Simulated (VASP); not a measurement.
Run report: Cd$_{2}$CuO$_{3}$, geometry relaxation (part 1 of 4)

System: Cd$_{2}$CuO$_{3}$ (6 atoms in the cell).
Method: Kohn-Sham DFT of a periodic cell, PBE, VASP PAW PBE potentials, recommended, no spin polarisation (VASP 6.6.1).

The structure was built on a prototype by a generator; it need not be a known phase. The run did not end well.

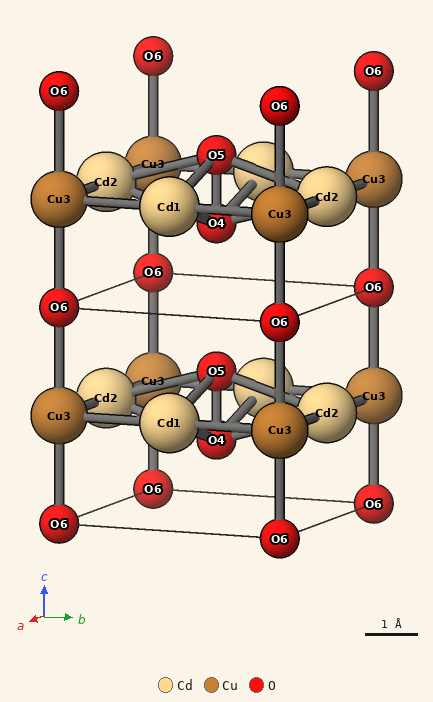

Figure 1. The input geometry (ball-and-stick view of the cell of the calculation, repeated 1 × 1 × 2, seen slightly off an axis; atoms are numbered from 1 in the order of the input). An atom can appear more than once, as a periodic image. Near neighbours in the periodic cell (some may lie outside the picture): Cd has 2 Cu at 2.34 Å and 4 O at 2.43 Å; Cu has 4 Cd at 2.34 Å and 2 O at 2.14 Å; O has 4 Cd at 2.43 Å and 1 O at 1.35 Å; O has 2 Cu at 2.14 Å.

**INCAR**
```
SYSTEM = Cd2CuO3
PREC = Normal ; ENCUT = 520
EDIFF = 1E-4 ; ISMEAR = 0
SIGMA = 0.15 ; LREAL = .FALSE.
LASPH = .TRUE. ; NELM = 60
ALGO = Fast ; ISIF = 3
LWAVE = .FALSE. ; LCHARG = .FALSE.
GGA = PE ; IBRION = 2
NSW = 24 ; EDIFFG = -0.08
```

**KPOINTS**
```
Automatic mesh
0
G
  3 3 3
  0 0 0
```

**POSCAR**
```
Cd2CuO3
1.0
    4.6774669700      0.0000000000      0.0000000000
    0.0000000000      4.6774669700      0.0000000000
    0.0000000000      0.0000000000      4.2732460000
Cd Cu O
2 1 3
Direct
    0.0000000000      0.5000000000      0.5000000000
    0.5000000000      0.0000000000      0.5000000000
    0.0000000000      0.0000000000      0.5000000000
    0.5000000000      0.5000000000      0.3422887100
    0.5000000000      0.5000000000      0.6577112900
    0.0000000000      0.0000000000      0.0000000000
```

Hardware: 1 thread of Intel Xeon (Sapphire Rapids), 176 GiB of memory available, shared host.

Command:
```bash
cat potpaw_PBE.64/Cd/POTCAR potpaw_PBE.64/Cu/POTCAR potpaw_PBE.64/O/POTCAR > POTCAR
mpirun -np 1 vasp_std > vasp.out
```

**OSZICAR**
```
N       E                     dE             d eps       ncg     rms          rms(c)
DAV:   1     0.548567268684E+03    0.54857E+03   -0.26243E+04   372   0.197E+03
DAV:   2     0.439221791276E+02   -0.50465E+03   -0.48752E+03   400   0.484E+02
DAV:   3    -0.213429839626E+02   -0.65265E+02   -0.62796E+02   482   0.166E+02
DAV:   4    -0.240152942884E+02   -0.26723E+01   -0.26429E+01   422   0.337E+01
DAV:   5    -0.241230774186E+02   -0.10778E+00   -0.10763E+00   517   0.652E+00    0.202E+01
RMM:   6    -0.236925388675E+02    0.43054E+00   -0.67383E+01   408   0.839E+01    0.169E+01
RMM:   7    -0.179965145335E+02    0.56960E+01   -0.19215E+01   405   0.435E+01    0.690E+00
RMM:   8    -0.177780631152E+02    0.21845E+00   -0.20240E+00   434   0.118E+01    0.600E+00
RMM:   9    -0.177427832413E+02    0.35280E-01   -0.99258E-01   437   0.657E+00    0.284E+00
RMM:  10    -0.177284774542E+02    0.14306E-01   -0.84385E-01   417   0.896E+00    0.181E+00
RMM:  11    -0.176847971663E+02    0.43680E-01   -0.16205E-01   424   0.404E+00    0.291E-01
RMM:  12    -0.176851158310E+02   -0.31866E-03   -0.23893E-02   392   0.801E-01    0.194E-01
RMM:  13    -0.176852752811E+02   -0.15945E-03   -0.47146E-03   368   0.389E-01    0.602E-02
RMM:  14    -0.176852917585E+02   -0.16477E-04   -0.60404E-04   279   0.170E-01
   1 F= -.17685292E+02 E0= -.17667761E+02  d E =-.176853E+02
       N       E                     dE             d eps       ncg     rms          rms(c)
DAV:   1    -0.260423962182E+02   -0.83571E+01   -0.13292E+03   420   0.334E+02    0.414E+01
RMM:   2    -0.235987191965E+02    0.24437E+01   -0.11820E+02   419   0.985E+01    0.238E+01
RMM:   3    -0.217789745798E+02    0.18197E+01   -0.17676E+01   396   0.429E+01    0.191E+01
RMM:   4    -0.187792520214E+02    0.29997E+01   -0.40994E+00   411   0.215E+01    0.133E+01
RMM:   5    -0.184367871804E+02    0.34246E+00   -0.24640E+00   465   0.946E+00    0.782E+00
RMM:   6    -0.183253115635E+02    0.11148E+00   -0.51836E-01   437   0.474E+00    0.308E+00
RMM:   7    -0.182753151538E+02    0.49996E-01   -0.36293E-01   417   0.616E+00    0.173E+00
RMM:   8    -0.182575709071E+02    0.17744E-01   -0.87676E-02   439   0.232E+00    0.729E-01
RMM:   9    -0.182518144652E+02    0.57564E-02   -0.21548E-02   448   0.945E-01    0.315E-01
RMM:  10    -0.182515525120E+02    0.26195E-03   -0.59246E-03   413   0.474E-01    0.856E-02
RMM:  11    -0.182516547649E+02   -0.10225E-03   -0.10562E-03   312   0.224E-01    0.647E-02
RMM:  12    -0.182516358423E+02    0.18923E-04   -0.35367E-04   252   0.121E-01
   2 F= -.18251636E+02 E0= -.18239129E+02  d E =-.566344E+00
       N       E                     dE             d eps       ncg     rms          rms(c)
DAV:   1    -0.220480096855E+02   -0.37964E+01   -0.41733E+02   396   0.157E+02    0.185E+01
RMM:   2    -0.220151451121E+02    0.32865E-01   -0.54086E+01   380   0.773E+01    0.120E+01
RMM:   3    -0.191457243010E+02    0.28694E+01   -0.16803E+01   403   0.437E+01    0.531E+00
RMM:   4    -0.189086218215E+02    0.23710E+00   -0.13436E+00   426   0.952E+00    0.389E+00
RMM:   5    -0.188614799831E+02    0.47142E-01   -0.55031E-01   440   0.456E+00    0.186E+00
RMM:   6    -0.189418319171E+02   -0.80352E-01   -0.44620E-01   449   0.430E+00    0.247E+00
RMM:   7    -0.188211384673E+02    0.12069E+00   -0.10583E-01   407   0.224E+00    0.751E-01
RMM:   8    -0.188219301577E+02   -0.79169E-03   -0.23895E-02   418   0.860E-01    0.632E-01
RMM:   9    -0.188183822732E+02    0.35479E-02   -0.85496E-03   382   0.467E-01    0.391E-01
RMM:  10    -0.188169188541E+02    0.14634E-02   -0.46901E-03   407   0.431E-01    0.115E-01
RMM:  11    -0.188168262127E+02    0.92641E-04   -0.11813E-03   308   0.228E-01    0.368E-02
RMM:  12    -0.188169407659E+02   -0.11455E-03   -0.55063E-04   280   0.142E-01    0.851E-02
RMM:  13    -0.188168414080E+02    0.99358E-04   -0.96731E-05   221   0.934E-02
   3 F= -.18816841E+02 E0= -.18799943E+02  d E =-.113155E+01
       N       E                     dE             d eps       ncg     rms          rms(c)
DAV:   1    -0.231667769939E+02   -0.43498E+01   -0.17492E+02   395   0.108E+02    0.119E+01
RMM:   2    -0.208202408805E+02    0.23465E+01   -0.50805E+00   401   0.217E+01    0.764E+00
RMM:   3    -0.201935030470E+02    0.62674E+00   -0.24905E+00   428   0.132E+01    0.541E+00
RMM:   4    -0.196698958945E+02    0.52361E+00   -0.94302E-01   418   0.677E+00    0.344E+00
RMM:   5    -0.195441119225E+02    0.12578E+00   -0.59017E-01   445   0.680E+00    0.111E+00
RMM:   6    -0.195431493101E+02    0.96261E-03   -0.86481E-02   423   0.248E+00    0.564E-01
RMM:   7    -0.195438853931E+02   -0.73608E-03   -0.21216E-02   422   0.919E-01    0.297E-01
RMM:   8    -0.195441545129E+02   -0.26912E-03   -0.38716E-03   401   0.423E-01    0.106E-01
RMM:   9    -0.195442095880E+02   -0.55075E-04   -0.78057E-04   274   0.222E-01
   4 F= -.19544210E+02 E0= -.19532041E+02  d E =-.727368E+00
       N       E                     dE             d eps       ncg     rms          rms(c)
DAV:   1    -0.201907365583E+02   -0.64658E+00   -0.25336E+01   423   0.424E+01    0.483E+00
RMM:   2    -0.198507210484E+02    0.34002E+00   -0.96981E-01   407   0.975E+00    0.322E+00
RMM:   3    -0.197312983666E+02    0.11942E+00   -0.40918E-01   420   0.570E+00    0.218E+00
RMM:   4    -0.196613736466E+02    0.69925E-01   -0.17704E-01   422   0.281E+00    0.138E+00
RMM:   5    -0.196337423858E+02    0.27631E-01   -0.95231E-02   446   0.280E+00    0.537E-01
RMM:   6    -0.196326155342E+02    0.11269E-02   -0.22493E-02   417   0.122E+00    0.312E-01
RMM:   7    -0.196325719590E+02    0.43575E-04   -0.46960E-03   396   0.472E-01    0.156E-01
RMM:   8    -0.196326923235E+02   -0.12036E-03   -0.16197E-03   334   0.249E-01    0.107E-01
RMM:   9    -0.196325310820E+02    0.16124E-03   -0.23697E-04   245   0.160E-01    0.200E-02
RMM:  10    -0.196325393848E+02   -0.83029E-05   -0.13250E-04   220   0.893E-02
   5 F= -.19632539E+02 E0= -.19613656E+02  d E =-.815698E+00
       N       E                     dE             d eps       ncg     rms          rms(c)
DAV:   1    -0.196969277135E+02   -0.64397E-01   -0.25013E+00   437   0.134E+01    0.167E+00
RMM:   2    -0.196856055442E+02    0.11322E-01   -0.15557E-01   422   0.322E+00    0.159E+00
RMM:   3    -0.196504655012E+02    0.35140E-01   -0.44571E-02   415   0.143E+00    0.671E-01
RMM:   4    -0.196432629944E+02    0.72025E-02   -0.22106E-02   398   0.142E+00    0.502E-01
RMM:   5    -0.196394049926E+02    0.38580E-02   -0.13966E-02   421   0.117E+00    0.185E-01
RMM:   6    -0.196393428097E+02    0.62183E-04   -0.21268E-03   384   0.374E-01    0.785E-02
RMM:   7    -0.196393437629E+02   -0.95314E-06   -0.51742E-04   268   0.170E-01
   6 F= -.19639344E+02 E0= -.19617030E+02  d E =-.822502E+00
       N       E                     dE             d eps       ncg     rms          rms(c)
DAV:   1    -0.196445779049E+02   -0.52351E-02   -0.19456E-01   451   0.376E+00    0.486E-01
RMM:   2    -0.196447778143E+02   -0.19991E-03   -0.13915E-02   413   0.927E-01    0.562E-01
RMM:   3    -0.196407167503E+02    0.40611E-02   -0.41188E-03   384   0.417E-01    0.205E-01
RMM:   4    -0.196401731910E+02    0.54356E-03   -0.21969E-03   346   0.469E-01    0.152E-01
RMM:   5    -0.196397640345E+02    0.40916E-03   -0.11644E-03   307   0.367E-01    0.494E-02
RMM:   6    -0.196397654746E+02   -0.14401E-05   -0.21747E-04   222   0.133E-01
   7 F= -.19639765E+02 E0= -.19616530E+02  d E =-.822924E+00
       N       E                     dE             d eps       ncg     rms          rms(c)
DAV:   1    -0.199584128562E+02   -0.31865E+00   -0.98705E+00   396   0.346E+01    0.453E+00
RMM:   2    -0.197799151083E+02    0.17850E+00   -0.19195E+00   382   0.155E+01    0.274E+00
RMM:   3    -0.196916631090E+02    0.88252E-01   -0.79095E-01   409   0.967E+00    0.185E+00
RMM:   4    -0.196613619713E+02    0.30301E-01   -0.11834E-01   421   0.273E+00    0.975E-01
RMM:   5    -0.196585677749E+02    0.27942E-02   -0.22231E-02   433   0.922E-01    0.757E-01
RMM:   6    -0.196575488283E+02    0.10189E-02   -0.50335E-03   398   0.702E-01    0.390E-01
RMM:   7    -0.196569410966E+02    0.60773E-03   -0.24945E-03   371   0.415E-01    0.617E-02
RMM:   8    -0.196569593659E+02   -0.18269E-04   -0.52747E-04   273   0.202E-01
   8 F= -.19656959E+02 E0= -.19638778E+02  d E =-.171939E-01
       N       E                     dE             d eps       ncg     rms          rms(c)
DAV:   1    -0.198012754252E+02   -0.14433E+00   -0.48225E+00   410   0.245E+01    0.315E+00
RMM:   2    -0.197039880797E+02    0.97287E-01   -0.89169E-01   385   0.105E+01    0.168E+00
RMM:   3    -0.196661800050E+02    0.37808E-01   -0.36470E-01   412   0.659E+00    0.111E+00
RMM:   4    -0.196556379922E+02    0.10542E-01   -0.55788E-02   421   0.211E+00    0.617E-01
RMM:   5    -0.196553871593E+02    0.25083E-03   -0.10437E-02   413   0.636E-01    0.506E-01
RMM:   6    -0.196549084609E+02    0.47870E-03   -0.19881E-03   381   0.367E-01    0.214E-01
RMM:   7    -0.196547215396E+02    0.18692E-03   -0.70872E-04   304   0.202E-01    0.607E-02
RMM:   8    -0.196546942900E+02    0.27250E-04   -0.15584E-04   209   0.115E-01
   9 F= -.19654694E+02 E0= -.19639843E+02  d E =-.149288E-01
       N       E                     dE             d eps       ncg     rms          rms(c)
DAV:   1    -0.196797708603E+02   -0.25049E-01   -0.74833E-01   424   0.979E+00    0.124E+00
RMM:   2    -0.196633916471E+02    0.16379E-01   -0.12500E-01   389   0.386E+00    0.628E-01
RMM:   3    -0.196596136236E+02    0.37780E-02   -0.50305E-02   403   0.250E+00    0.491E-01
RMM:   4    -0.196573344549E+02    0.22792E-02   -0.90738E-03   403   0.899E-01    0.270E-01
RMM:   5    -0.196572196292E+02    0.11483E-03   -0.21039E-03   328   0.288E-01    0.227E-01
RMM:   6    -0.196571230656E+02    0.96564E-04   -0.34887E-04   236   0.202E-01
  10 F= -.19657123E+02 E0= -.19641042E+02  d E =-.173576E-01
       N       E                     dE             d eps       ncg     rms          rms(c)
DAV:   1    -0.196716667230E+02   -0.14447E-01   -0.45146E-01   396   0.748E+00    0.986E-01
RMM:   2    -0.196614383839E+02    0.10228E-01   -0.75496E-02   389   0.301E+00    0.490E-01
RMM:   3    -0.196592333233E+02    0.22051E-02   -0.30615E-02   401   0.196E+00    0.397E-01
RMM:   4    -0.196577716050E+02    0.14617E-02   -0.55441E-03   403   0.693E-01    0.216E-01
RMM:   5    -0.196576674114E+02    0.10419E-03   -0.12667E-03   298   0.229E-01    0.177E-01
RMM:   6    -0.196576124756E+02    0.54936E-04   -0.23765E-04   217   0.176E-01
  11 F= -.19657612E+02 E0= -.19640524E+02  d E =-.178470E-01
       N       E                     dE             d eps       ncg     rms          rms(c)
DAV:   1    -0.196609775880E+02   -0.33102E-02   -0.11253E-01   410   0.368E+00    0.498E-01
RMM:   2    -0.196583701446E+02    0.26074E-02   -0.18999E-02   389   0.151E+00    0.242E-01
RMM:   3    -0.196578263106E+02    0.54383E-03   -0.76388E-03   392   0.985E-01    0.197E-01
RMM:   4    -0.196574609513E+02    0.36536E-03   -0.14165E-03   350   0.364E-01    0.107E-01
RMM:   5    -0.196574352250E+02    0.25726E-04   -0.32230E-04   232   0.127E-01
  12 F= -.19657435E+02 E0= -.19639776E+02  d E =-.176698E-01
       N       E                     dE             d eps       ncg     rms          rms(c)
DAV:   1    -0.196584813485E+02   -0.10204E-02   -0.33591E-02   424   0.201E+00    0.268E-01
RMM:   2    -0.196577650767E+02    0.71627E-03   -0.53997E-03   380   0.807E-01    0.125E-01
RMM:   3    -0.196576242035E+02    0.14087E-03   -0.21583E-03   334   0.531E-01    0.927E-02
RMM:   4    -0.196575364862E+02    0.87717E-04   -0.40582E-04   262   0.212E-01
  13 F= -.19657536E+02 E0= -.19640182E+02  d E =-.177710E-01
       N       E                     dE             d eps       ncg     rms          rms(c)
DAV:   1    -0.196933578759E+02   -0.35734E-01   -0.15516E+00   372   0.947E+00    0.107E+00
RMM:   2    -0.196758352471E+02    0.17523E-01   -0.61310E-02   397   0.212E+00    0.779E-01
RMM:   3    -0.196677477787E+02    0.80875E-02   -0.19504E-02   408   0.133E+00    0.456E-01
RMM:   4    -0.196640148346E+02    0.37329E-02   -0.85130E-03   405   0.829E-01    0.227E-01
RMM:   5    -0.196632872361E+02    0.72760E-03   -0.53272E-03   385   0.715E-01    0.129E-01
RMM:   6    -0.196631875470E+02    0.99689E-04   -0.13936E-03   290   0.348E-01    0.535E-02
RMM:   7    -0.196632119408E+02   -0.24394E-04   -0.30914E-04   236   0.139E-01
  14 F= -.19663212E+02 E0= -.19649941E+02  d E =-.567545E-02
       N       E                     dE             d eps       ncg     rms          rms(c)
DAV:   1    -0.196682296171E+02   -0.50421E-02   -0.25637E-01   400   0.384E+00    0.427E-01
RMM:   2    -0.196648658855E+02    0.33637E-02   -0.93236E-03   398   0.824E-01    0.275E-01
RMM:   3    -0.196638637452E+02    0.10021E-02   -0.31232E-03   393   0.510E-01    0.177E-01
RMM:   4    -0.196632961010E+02    0.56764E-03   -0.11915E-03   329   0.338E-01    0.853E-02
RMM:   5    -0.196632022283E+02    0.93873E-04   -0.83953E-04   284   0.298E-01
  15 F= -.19663202E+02 E0= -.19650573E+02  d E =-.566574E-02
       N       E                     dE             d eps       ncg     rms          rms(c)
DAV:   1    -0.196766953670E+02   -0.13399E-01   -0.35465E-01   386   0.598E+00    0.859E-01
RMM:   2    -0.196674653894E+02    0.92300E-02   -0.58355E-02   386   0.253E+00    0.491E-01
RMM:   3    -0.196640256094E+02    0.34398E-02   -0.22502E-02   404   0.168E+00    0.323E-01
RMM:   4    -0.196630101657E+02    0.10154E-02   -0.41407E-03   380   0.614E-01    0.173E-01
RMM:   5    -0.196629280447E+02    0.82121E-04   -0.13923E-03   321   0.316E-01    0.112E-01
RMM:   6    -0.196628995784E+02    0.28466E-04   -0.53035E-04   265   0.204E-01
  16 F= -.19662900E+02 E0= -.19650303E+02  d E =0.302650E-03
       N       E                     dE             d eps       ncg     rms          rms(c)
DAV:   1    -0.196691524698E+02   -0.62244E-02   -0.15325E-01   415   0.395E+00    0.559E-01
RMM:   2    -0.196652381301E+02    0.39143E-02   -0.24612E-02   387   0.165E+00    0.335E-01
RMM:   3    -0.196638284473E+02    0.14097E-02   -0.97005E-03   399   0.109E+00    0.216E-01
RMM:   4    -0.196633310555E+02    0.49739E-03   -0.18946E-03   349   0.416E-01    0.118E-01
RMM:   5    -0.196632823668E+02    0.48689E-04   -0.60376E-04   284   0.219E-01
  17 F= -.19663282E+02 E0= -.19650712E+02  d E =-.801384E-04
       N       E                     dE             d eps       ncg     rms          rms(c)
DAV:   1    -0.196635608000E+02   -0.22974E-03   -0.67374E-03   414   0.742E-01    0.124E-01
RMM:   2    -0.196633362471E+02    0.22455E-03   -0.10811E-03   327   0.331E-01    0.693E-02
RMM:   3    -0.196632784209E+02    0.57826E-04   -0.42202E-04   258   0.241E-01
  18 F= -.19663278E+02 E0= -.19650743E+02  d E =-.761926E-04
       N       E                     dE             d eps       ncg     rms          rms(c)
DAV:   1    -0.196634035991E+02   -0.67352E-04   -0.31723E-03   386   0.501E-01    0.899E-02
RMM:   2    -0.196632982212E+02    0.10538E-03   -0.52568E-04   259   0.234E-01    0.580E-02
RMM:   3    -0.196632498414E+02    0.48380E-04   -0.19045E-04   217   0.174E-01
  19 F= -.19663250E+02 E0= -.19650672E+02  d E =-.476131E-04
       N       E                     dE             d eps       ncg     rms          rms(c)
DAV:   1    -0.196632627437E+02    0.35477E-04   -0.70383E-04   428   0.235E-01    0.472E-02
RMM:   2    -0.196632324694E+02    0.30274E-04   -0.11090E-04   196   0.100E-01
  20 F= -.19663232E+02 E0= -.19650601E+02  d E =-.302411E-04
       N       E                     dE             d eps       ncg     rms          rms(c)
DAV:   1    -0.196632205310E+02    0.42213E-04   -0.18761E-04   207   0.199E-01    0.237E-02
RMM:   2    -0.196632217638E+02   -0.12328E-05   -0.47167E-05   187   0.909E-02
  21 F= -.19663222E+02 E0= -.19650622E+02  d E =-.195355E-04
       N       E                     dE             d eps       ncg     rms          rms(c)
DAV:   1    -0.196632264258E+02   -0.58948E-05   -0.74417E-05   186   0.120E-01    0.128E-02
RMM:   2    -0.196632262819E+02    0.14382E-06   -0.26140E-05   186   0.750E-02
  22 F= -.19663226E+02 E0= -.19650631E+02  d E =-.240536E-04
       N       E                     dE             d eps       ncg     rms          rms(c)
DAV:   1    -0.196632285370E+02   -0.21112E-05   -0.17940E-05   186   0.749E-02    0.639E-03
RMM:   2    -0.196632284530E+02    0.83969E-07   -0.94691E-06   180   0.429E-02
  23 F= -.19663228E+02 E0= -.19650634E+02  d E =-.262247E-04
       N       E                     dE             d eps       ncg     rms          rms(c)
DAV:   1    -0.196632296080E+02   -0.10710E-05   -0.54401E-06   186   0.438E-02    0.444E-03
RMM:   2    -0.196632295201E+02    0.87984E-07   -0.31077E-06   149   0.252E-02
  24 F= -.19663230E+02 E0= -.19650636E+02  d E =-.272917E-04
```

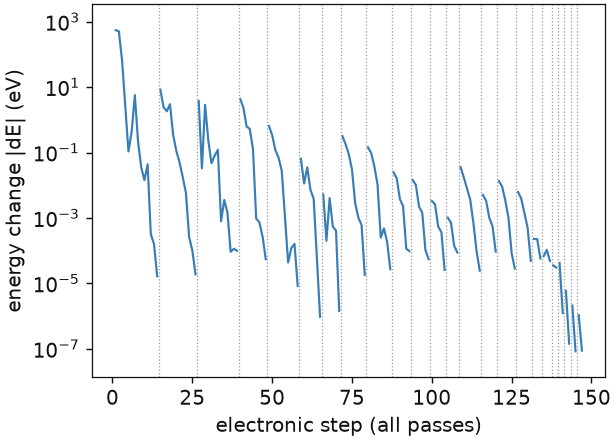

Figure 2. Convergence of the self-consistent field: energy change |dE| against the electronic step. Each stretch between dotted lines is the SCF of one geometry step of a relaxation. The 24 ionic steps take 2 to 14 electronic steps each. The density is held fixed in the first few steps, and dE rises again when its update begins.

Timing: the PBE cell relaxation behind this (6 atoms in its input) lasted 1.9 min of wall time on one MPI rank of Intel Xeon Platinum 8488C (Sapphire Rapids). The machine was shared, so the time is rough.
